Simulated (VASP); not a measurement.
**H: molecular dynamics (part 1 of 4)**

System: H (4 atoms in the cell).
Method: Kohn-Sham DFT of a periodic cell, PBE, VASP PAW PBE potentials, recommended, no spin polarisation (VASP 6.6.1).

The structure was built on a prototype by a generator; it need not be a known phase.

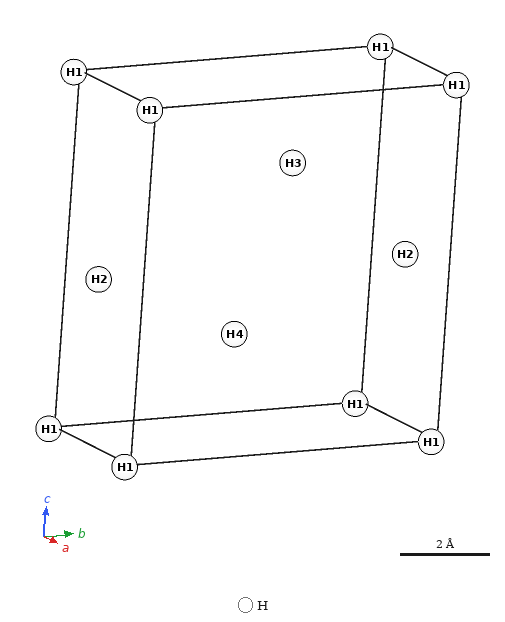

The starting structure (ball-and-stick view of the cell of the calculation, set on other vectors, seen slightly off an axis; atoms are numbered from 1 in the order of the input).

INCAR:
```
SYSTEM = H
PREC = Accurate ; ENCUT = 520
EDIFF = 1E-5 ; ISMEAR = -1
SIGMA = 0.05 ; LREAL = .FALSE.
LASPH = .TRUE. ; NELM = 60
ALGO = Normal ; ISIF = 2
LWAVE = .FALSE. ; LCHARG = .FALSE.
GGA = PE ; NBANDS = 10
IBRION = 0 ; NSW = 40
POTIM = 0.5 ; TEBEG = 2000.0
TEEND = 2000.0 ; ISYM = 0
NELMIN = 4 ; RANDOM_SEED = 409773 0 0
MDALGO = 3 ; LANGEVIN_GAMMA = 10
```

KPOINTS:
```
Automatic mesh
0
G
  2 2 3
  0 0 0
```

POSCAR:
```
H
1.0
   -0.0170270000      5.2598370000      5.2520910000
    7.8499180000     -2.5887870000      2.5593750000
    2.7066140000      2.7067220000     -2.7113630000
H
4
Direct
    0.9770480000      0.0020890000      0.9851890000
    0.9949710000      0.5383900000      0.5538170000
    0.5193280000      0.2135640000      0.2229650000
    0.5215770000      0.7573940000      0.8198220000
```

Run as:
```bash
cat potpaw_PBE.64/H/POTCAR > POTCAR
mpirun -np 1 vasp_std > vasp.out
```

OSZICAR:
```
N       E                     dE             d eps       ncg     rms          rms(c)
DAV:   1     0.324506827532E+01    0.32451E+01   -0.66981E+02   160   0.195E+02
DAV:   2    -0.178514187069E+00   -0.34236E+01   -0.33443E+01   186   0.265E+01
DAV:   3    -0.494196595899E+00   -0.31568E+00   -0.27120E+00   176   0.637E+00
DAV:   4    -0.500594147016E+00   -0.63976E-02   -0.63527E-02   172   0.115E+00
DAV:   5    -0.500625021493E+00   -0.30874E-04   -0.30874E-04   174   0.775E-02    0.293E-01
DAV:   6    -0.508471457774E+00   -0.78464E-02   -0.10332E-01   168   0.173E-01    0.176E+00
DAV:   7    -0.497953452369E+00    0.10518E-01   -0.99855E-02   164   0.210E-01    0.191E-01
DAV:   8    -0.499308649035E+00   -0.13552E-02   -0.24988E-02   160   0.183E-01    0.808E-01
DAV:   9    -0.496900994880E+00    0.24077E-02   -0.21670E-02   160   0.122E-01    0.458E-02
DAV:  10    -0.497259717275E+00   -0.35872E-03   -0.25526E-03   160   0.709E-02    0.248E-01
DAV:  11    -0.497072174999E+00    0.18754E-03   -0.20279E-03   160   0.458E-02    0.217E-02
DAV:  12    -0.497118553046E+00   -0.46378E-04   -0.53690E-05   160   0.509E-02    0.662E-03
DAV:  13    -0.497122199441E+00   -0.36464E-05   -0.40633E-06   166   0.135E-02
      1 T=  1951. E= 0.51143015E+00 F= -.49712220E+00 E0= -.41055722E+00  EK= 0.10086E+01 SP= 0.00E+00 SK= 0.00E+00
       N       E                     dE             d eps       ncg     rms          rms(c)
DAV:   1    -0.497075832067E+00    0.42721E-04   -0.12831E+00   160   0.590E+00    0.535E-02
DAV:   2    -0.498848243069E+00   -0.17724E-02   -0.18700E-02   166   0.378E-01    0.667E-01
DAV:   3    -0.497271207326E+00    0.15770E-02   -0.13767E-02   166   0.906E-02    0.233E-02
DAV:   4    -0.497406193237E+00   -0.13499E-03   -0.41178E-04   160   0.471E-02    0.879E-02
DAV:   5    -0.497385954413E+00    0.20239E-04   -0.26612E-04   162   0.241E-02    0.121E-02
DAV:   6    -0.497391227029E+00   -0.52726E-05   -0.30040E-05   158   0.106E-02
      2 T=  2029. E= 0.55159288E+00 F= -.49739123E+00 E0= -.41084427E+00  EK= 0.10490E+01 SP= 0.00E+00 SK= 0.00E+00
       N       E                     dE             d eps       ncg     rms          rms(c)
DAV:   1    -0.497639505917E+00   -0.25355E-03   -0.81717E-02   180   0.151E+00    0.134E-02
DAV:   2    -0.497743303982E+00   -0.10380E-03   -0.10675E-03   160   0.957E-02    0.147E-01
DAV:   3    -0.497663270501E+00    0.80033E-04   -0.71421E-04   166   0.247E-02    0.746E-03
DAV:   4    -0.497675210937E+00   -0.11940E-04   -0.46419E-05   160   0.140E-02    0.305E-02
DAV:   5    -0.497672706607E+00    0.25043E-05   -0.32169E-05    80   0.770E-03
      3 T=  2200. E= 0.63971204E+00 F= -.49767271E+00 E0= -.41114136E+00  EK= 0.11374E+01 SP= 0.00E+00 SK= 0.00E+00
       N       E                     dE             d eps       ncg     rms          rms(c)
DAV:   1    -0.498885548603E+00   -0.12103E-02   -0.95237E-02   160   0.182E+00    0.146E-02
DAV:   2    -0.499015079228E+00   -0.12953E-03   -0.12270E-03   160   0.943E-02    0.172E-01
DAV:   3    -0.498906939658E+00    0.10814E-03   -0.83428E-04   168   0.285E-02    0.495E-03
DAV:   4    -0.498922590783E+00   -0.15651E-04   -0.21584E-05   160   0.161E-02    0.225E-02
DAV:   5    -0.498921626077E+00    0.96471E-06   -0.16955E-05    80   0.516E-03
      4 T=  2169. E= 0.62266050E+00 F= -.49892163E+00 E0= -.41257390E+00  EK= 0.11216E+01 SP= 0.00E+00 SK= 0.00E+00
       N       E                     dE             d eps       ncg     rms          rms(c)
DAV:   1    -0.500411275683E+00   -0.14887E-02   -0.59317E-02   172   0.115E+00    0.256E-02
DAV:   2    -0.500834821779E+00   -0.42355E-03   -0.47289E-03   160   0.825E-02    0.346E-01
DAV:   3    -0.500404233355E+00    0.43059E-03   -0.39604E-03   162   0.518E-02    0.181E-02
DAV:   4    -0.500434413493E+00   -0.30180E-04   -0.52762E-05   160   0.243E-02    0.199E-02
DAV:   5    -0.500435918204E+00   -0.15047E-05   -0.13782E-05   152   0.982E-03
      5 T=  2032. E= 0.55000164E+00 F= -.50043592E+00 E0= -.41433963E+00  EK= 0.10504E+01 SP= 0.00E+00 SK= 0.00E+00
       N       E                     dE             d eps       ncg     rms          rms(c)
DAV:   1    -0.501935239342E+00   -0.15008E-02   -0.99792E-02   166   0.198E+00    0.214E-02
DAV:   2    -0.502204412315E+00   -0.26917E-03   -0.26611E-03   160   0.926E-02    0.269E-01
DAV:   3    -0.501941271044E+00    0.26314E-03   -0.21128E-03   162   0.414E-02    0.991E-03
DAV:   4    -0.501968946697E+00   -0.27676E-04   -0.47709E-05   160   0.226E-02    0.274E-02
DAV:   5    -0.501969043592E+00   -0.96895E-07   -0.25054E-05   142   0.933E-03
      6 T=  1935. E= 0.49838857E+00 F= -.50196904E+00 E0= -.41612298E+00  EK= 0.10004E+01 SP= 0.00E+00 SK= 0.00E+00
       N       E                     dE             d eps       ncg     rms          rms(c)
DAV:   1    -0.503477387362E+00   -0.15084E-02   -0.57167E-02   172   0.121E+00    0.358E-02
DAV:   2    -0.504320707505E+00   -0.84332E-03   -0.88231E-03   160   0.836E-02    0.506E-01
DAV:   3    -0.503441829801E+00    0.87888E-03   -0.76256E-03   160   0.664E-02    0.758E-03
DAV:   4    -0.503498901345E+00   -0.57072E-04   -0.77173E-05   160   0.328E-02    0.387E-02
DAV:   5    -0.503496750491E+00    0.21509E-05   -0.52243E-05   158   0.130E-02
      7 T=  1845. E= 0.45069535E+00 F= -.50349675E+00 E0= -.41791073E+00  EK= 0.95419E+00 SP= 0.00E+00 SK= 0.00E+00
       N       E                     dE             d eps       ncg     rms          rms(c)
DAV:   1    -0.505072091157E+00   -0.15732E-02   -0.63290E-02   160   0.140E+00    0.199E-02
DAV:   2    -0.505328947037E+00   -0.25686E-03   -0.26097E-03   160   0.763E-02    0.270E-01
DAV:   3    -0.505074950590E+00    0.25400E-03   -0.21436E-03   160   0.398E-02    0.743E-03
DAV:   4    -0.505095847780E+00   -0.20897E-04   -0.44382E-05   160   0.217E-02    0.277E-02
DAV:   5    -0.505094579941E+00    0.12678E-05   -0.27040E-05   142   0.884E-03
      8 T=  1840. E= 0.44622693E+00 F= -.50509458E+00 E0= -.41978475E+00  EK= 0.95132E+00 SP= 0.00E+00 SK= 0.00E+00
       N       E                     dE             d eps       ncg     rms          rms(c)
DAV:   1    -0.507365814254E+00   -0.22700E-02   -0.71428E-02   168   0.152E+00    0.784E-03
DAV:   2    -0.507401642376E+00   -0.35828E-04   -0.32888E-04   160   0.801E-02    0.513E-02
DAV:   3    -0.507391815714E+00    0.98267E-05   -0.93342E-05   118   0.105E-02    0.556E-03
DAV:   4    -0.507394675147E+00   -0.28594E-05   -0.14932E-05    80   0.586E-03
      9 T=  1866. E= 0.45756255E+00 F= -.50739468E+00 E0= -.42247981E+00  EK= 0.96496E+00 SP= 0.00E+00 SK= 0.00E+00
       N       E                     dE             d eps       ncg     rms          rms(c)
DAV:   1    -0.510343331150E+00   -0.29515E-02   -0.43572E-02   160   0.747E-01    0.833E-03
DAV:   2    -0.510391504169E+00   -0.48173E-04   -0.46162E-04   160   0.723E-02    0.871E-02
DAV:   3    -0.510364518659E+00    0.26986E-04   -0.24650E-04   162   0.139E-02    0.522E-03
DAV:   4    -0.510367476274E+00   -0.29576E-05   -0.11118E-05   108   0.757E-03
     10 T=  1837. E= 0.43933998E+00 F= -.51036748E+00 E0= -.42596147E+00  EK= 0.94971E+00 SP= 0.00E+00 SK= 0.00E+00
       N       E                     dE             d eps       ncg     rms          rms(c)
DAV:   1    -0.513730508485E+00   -0.33660E-02   -0.56924E-02   174   0.107E+00    0.143E-02
DAV:   2    -0.513856493099E+00   -0.12598E-03   -0.13105E-03   160   0.797E-02    0.174E-01
DAV:   3    -0.513746058818E+00    0.11043E-03   -0.97206E-04   164   0.279E-02    0.103E-02
DAV:   4    -0.513754362483E+00   -0.83037E-05   -0.18005E-05   160   0.139E-02
     11 T=  1775. E= 0.40400422E+00 F= -.51375436E+00 E0= -.42994061E+00  EK= 0.91776E+00 SP= 0.00E+00 SK= 0.00E+00
       N       E                     dE             d eps       ncg     rms          rms(c)
DAV:   1    -0.517238588949E+00   -0.34925E-02   -0.38992E-02   170   0.683E-01    0.595E-03
DAV:   2    -0.517265034519E+00   -0.26446E-04   -0.24153E-04   160   0.678E-02    0.443E-02
DAV:   3    -0.517258059138E+00    0.69754E-05   -0.64982E-05    90   0.841E-03    0.321E-03
DAV:   4    -0.517259812660E+00   -0.17535E-05   -0.54666E-06    80   0.503E-03
     12 T=  1779. E= 0.40235125E+00 F= -.51725981E+00 E0= -.43407436E+00  EK= 0.91961E+00 SP= 0.00E+00 SK= 0.00E+00
       N       E                     dE             d eps       ncg     rms          rms(c)
DAV:   1    -0.520865739047E+00   -0.36077E-02   -0.85456E-02   164   0.176E+00    0.109E-02
DAV:   2    -0.520936778212E+00   -0.71039E-04   -0.67129E-04   160   0.887E-02    0.110E-01
DAV:   3    -0.520892891594E+00    0.43887E-04   -0.35561E-04   172   0.181E-02    0.362E-03
DAV:   4    -0.520898837556E+00   -0.59460E-05   -0.27355E-06   156   0.103E-02
     13 T=  1731. E= 0.37388422E+00 F= -.52089884E+00 E0= -.43839819E+00  EK= 0.89478E+00 SP= 0.00E+00 SK= 0.00E+00
       N       E                     dE             d eps       ncg     rms          rms(c)
DAV:   1    -0.524620902606E+00   -0.37280E-02   -0.46314E-02   176   0.849E-01    0.101E-02
DAV:   2    -0.524684183741E+00   -0.63281E-04   -0.61043E-04   160   0.734E-02    0.109E-01
DAV:   3    -0.524641321915E+00    0.42862E-04   -0.37267E-04   164   0.172E-02    0.569E-03
DAV:   4    -0.524645739345E+00   -0.44174E-05   -0.16183E-05   156   0.903E-03
     14 T=  1650. E= 0.32851635E+00 F= -.52464574E+00 E0= -.44286534E+00  EK= 0.85316E+00 SP= 0.00E+00 SK= 0.00E+00
       N       E                     dE             d eps       ncg     rms          rms(c)
DAV:   1    -0.528770915551E+00   -0.41296E-02   -0.64976E-02   162   0.142E+00    0.124E-02
DAV:   2    -0.528859079092E+00   -0.88164E-04   -0.87078E-04   160   0.807E-02    0.135E-01
DAV:   3    -0.528792648052E+00    0.66431E-04   -0.55649E-04   164   0.210E-02    0.503E-03
DAV:   4    -0.528800024434E+00   -0.73764E-05   -0.23430E-05   160   0.111E-02
     15 T=  1663. E= 0.33086391E+00 F= -.52880002E+00 E0= -.44782687E+00  EK= 0.85966E+00 SP= 0.00E+00 SK= 0.00E+00
       N       E                     dE             d eps       ncg     rms          rms(c)
DAV:   1    -0.533029339729E+00   -0.42367E-02   -0.59932E-02   162   0.129E+00    0.154E-02
DAV:   2    -0.533168459945E+00   -0.13912E-03   -0.14134E-03   160   0.783E-02    0.182E-01
DAV:   3    -0.533048240463E+00    0.12022E-03   -0.10537E-03   160   0.266E-02    0.479E-03
DAV:   4    -0.533057216819E+00   -0.89764E-05   -0.21635E-05   160   0.131E-02
     16 T=  1641. E= 0.31556252E+00 F= -.53305722E+00 E0= -.45290865E+00  EK= 0.84862E+00 SP= 0.00E+00 SK= 0.00E+00
       N       E                     dE             d eps       ncg     rms          rms(c)
DAV:   1    -0.537347675809E+00   -0.42994E-02   -0.51263E-02   166   0.110E+00    0.684E-03
DAV:   2    -0.537378682772E+00   -0.31007E-04   -0.28229E-04   160   0.741E-02    0.456E-02
DAV:   3    -0.537371010734E+00    0.76720E-05   -0.68944E-05    94   0.921E-03    0.407E-03
DAV:   4    -0.537373215516E+00   -0.22048E-05   -0.86757E-06    80   0.509E-03
     17 T=  1563. E= 0.27086428E+00 F= -.53737322E+00 E0= -.45808501E+00  EK= 0.80824E+00 SP= 0.00E+00 SK= 0.00E+00
       N       E                     dE             d eps       ncg     rms          rms(c)
DAV:   1    -0.542025645315E+00   -0.46546E-02   -0.48508E-02   160   0.113E+00    0.793E-03
DAV:   2    -0.542061865341E+00   -0.36220E-04   -0.34143E-04   160   0.692E-02    0.644E-02
DAV:   3    -0.542046712475E+00    0.15153E-04   -0.13913E-04   122   0.108E-02    0.397E-03
DAV:   4    -0.542049088625E+00   -0.23762E-05   -0.59035E-06    80   0.602E-03
     18 T=  1469. E= 0.21729866E+00 F= -.54204909E+00 E0= -.46365184E+00  EK= 0.75935E+00 SP= 0.00E+00 SK= 0.00E+00
       N       E                     dE             d eps       ncg     rms          rms(c)
DAV:   1    -0.547174711404E+00   -0.51280E-02   -0.41945E-02   168   0.859E-01    0.709E-03
DAV:   2    -0.547206496148E+00   -0.31785E-04   -0.30030E-04   160   0.666E-02    0.616E-02
DAV:   3    -0.547191889089E+00    0.14607E-04   -0.12811E-04   160   0.113E-02    0.512E-03
DAV:   4    -0.547193542049E+00   -0.16530E-05   -0.77984E-06    82   0.582E-03
     19 T=  1432. E= 0.19300158E+00 F= -.54719354E+00 E0= -.46974725E+00  EK= 0.74020E+00 SP= 0.00E+00 SK= 0.00E+00
       N       E                     dE             d eps       ncg     rms          rms(c)
DAV:   1    -0.552621876519E+00   -0.54300E-02   -0.43959E-02   166   0.858E-01    0.756E-03
DAV:   2    -0.552659850187E+00   -0.37974E-04   -0.38361E-04   160   0.740E-02    0.641E-02
DAV:   3    -0.552642408928E+00    0.17441E-04   -0.16176E-04   164   0.121E-02    0.416E-03
DAV:   4    -0.552645002508E+00   -0.25936E-05   -0.11570E-05    82   0.631E-03
     20 T=  1449. E= 0.19672174E+00 F= -.55264500E+00 E0= -.47621876E+00  EK= 0.74937E+00 SP= 0.00E+00 SK= 0.00E+00
       N       E                     dE             d eps       ncg     rms          rms(c)
DAV:   1    -0.558048161135E+00   -0.54058E-02   -0.50404E-02   164   0.106E+00    0.884E-03
DAV:   2    -0.558099123742E+00   -0.50963E-04   -0.50223E-04   160   0.749E-02    0.886E-02
DAV:   3    -0.558069156920E+00    0.29967E-04   -0.26443E-04   164   0.139E-02    0.347E-03
DAV:   4    -0.558072418670E+00   -0.32618E-05   -0.10591E-05   154   0.748E-03
     21 T=  1439. E= 0.18583239E+00 F= -.55807242E+00 E0= -.48260581E+00  EK= 0.74390E+00 SP= 0.00E+00 SK= 0.00E+00
       N       E                     dE             d eps       ncg     rms          rms(c)
DAV:   1    -0.563838910114E+00   -0.57698E-02   -0.45035E-02   162   0.109E+00    0.104E-02
DAV:   2    -0.563894850140E+00   -0.55940E-04   -0.57409E-04   160   0.688E-02    0.957E-02
DAV:   3    -0.563856984181E+00    0.37866E-04   -0.34435E-04   160   0.162E-02    0.818E-03
DAV:   4    -0.563860572356E+00   -0.35882E-05   -0.13593E-05   158   0.823E-03
     22 T=  1386. E= 0.15267478E+00 F= -.56386057E+00 E0= -.48940615E+00  EK= 0.71654E+00 SP= 0.00E+00 SK= 0.00E+00
       N       E                     dE             d eps       ncg     rms          rms(c)
DAV:   1    -0.569631413145E+00   -0.57744E-02   -0.97495E-02   166   0.202E+00    0.204E-02
DAV:   2    -0.569842994298E+00   -0.21158E-03   -0.21915E-03   160   0.947E-02    0.225E-01
DAV:   3    -0.569650951188E+00    0.19204E-03   -0.16840E-03   164   0.332E-02    0.134E-02
DAV:   4    -0.569665367537E+00   -0.14416E-04   -0.37451E-05   160   0.173E-02    0.196E-02
DAV:   5    -0.569666930430E+00   -0.15629E-05   -0.14477E-05   100   0.787E-03
     23 T=  1400. E= 0.15416295E+00 F= -.56966693E+00 E0= -.49618032E+00  EK= 0.72383E+00 SP= 0.00E+00 SK= 0.00E+00
       N       E                     dE             d eps       ncg     rms          rms(c)
DAV:   1    -0.575556977001E+00   -0.58916E-02   -0.47782E-02   166   0.106E+00    0.142E-02
DAV:   2    -0.575656341027E+00   -0.99364E-04   -0.98660E-04   160   0.744E-02    0.141E-01
DAV:   3    -0.575576537017E+00    0.79804E-04   -0.67745E-04   160   0.217E-02    0.513E-03
DAV:   4    -0.575584752446E+00   -0.82154E-05   -0.25748E-05   160   0.108E-02
     24 T=  1376. E= 0.13574609E+00 F= -.57558475E+00 E0= -.50305029E+00  EK= 0.71133E+00 SP= 0.00E+00 SK= 0.00E+00
       N       E                     dE             d eps       ncg     rms          rms(c)
DAV:   1    -0.581391527009E+00   -0.58150E-02   -0.78948E-02   164   0.178E+00    0.138E-02
DAV:   2    -0.581467018654E+00   -0.75492E-04   -0.74403E-04   160   0.839E-02    0.108E-01
DAV:   3    -0.581417705200E+00    0.49313E-04   -0.45047E-04   164   0.184E-02    0.103E-02
DAV:   4    -0.581423252460E+00   -0.55473E-05   -0.28409E-05   160   0.925E-03
     25 T=  1278. E= 0.79410474E-01 F= -.58142325E+00 E0= -.50989914E+00  EK= 0.66083E+00 SP= 0.00E+00 SK= 0.00E+00
       N       E                     dE             d eps       ncg     rms          rms(c)
DAV:   1    -0.587106779929E+00   -0.56891E-02   -0.53489E-02   166   0.125E+00    0.215E-02
DAV:   2    -0.587354400591E+00   -0.24762E-03   -0.25642E-03   160   0.792E-02    0.254E-01
DAV:   3    -0.587110929482E+00    0.24347E-03   -0.20582E-03   162   0.368E-02    0.978E-03
DAV:   4    -0.587131498246E+00   -0.20569E-04   -0.37041E-05   160   0.187E-02    0.225E-02
DAV:   5    -0.587131818668E+00   -0.32042E-06   -0.18422E-05   116   0.736E-03
     26 T=  1228. E= 0.47907398E-01 F= -.58713182E+00 E0= -.51655402E+00  EK= 0.63504E+00 SP= 0.00E+00 SK= 0.00E+00
       N       E                     dE             d eps       ncg     rms          rms(c)
```

Timing: the PBE dynamics run behind this (4 atoms in its input) took 4.2 min on one MPI rank of Intel Xeon Platinum 8559C (Emerald Rapids). The host was shared, so the time is rough.
